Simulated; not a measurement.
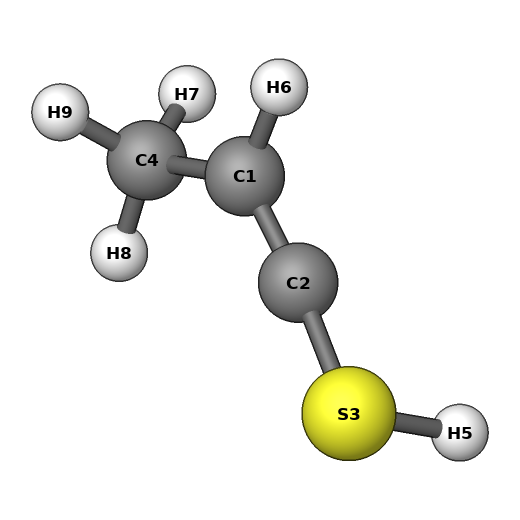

The questions are on Mulliken charges. State: charge +1, singlet. The geometry was computed by an optimisation with PBE-D4/def2-SVP. No frequency run is at hand to confirm it as a minimum. Properties computed with RKS PBE-D4/def2-SVP.

List the Mulliken charges.

```json
{"atom": "C1", "value (e)": "−0.21"}
{"atom": "C2", "value (e)": "0.13"}
{"atom": "S3", "value (e)": "0.37"}
{"atom": "C4", "value (e)": "0.00"}
{"atom": "H5", "value (e)": "0.19"}
{"atom": "H6", "value (e)": "0.17"}
{"atom": "H7", "value (e)": "0.12"}
{"atom": "H8", "value (e)": "0.10"}
{"atom": "H9", "value (e)": "0.12"}
```

Mulliken values depend strongly on the basis set and can even reverse the polarity of a bond.

Time and hardware: the run behind this (9 atoms in its input) took 24 s of wall time on 2 threads of Arm Neoverse V2. The host was shared with other jobs. The program was a development build.
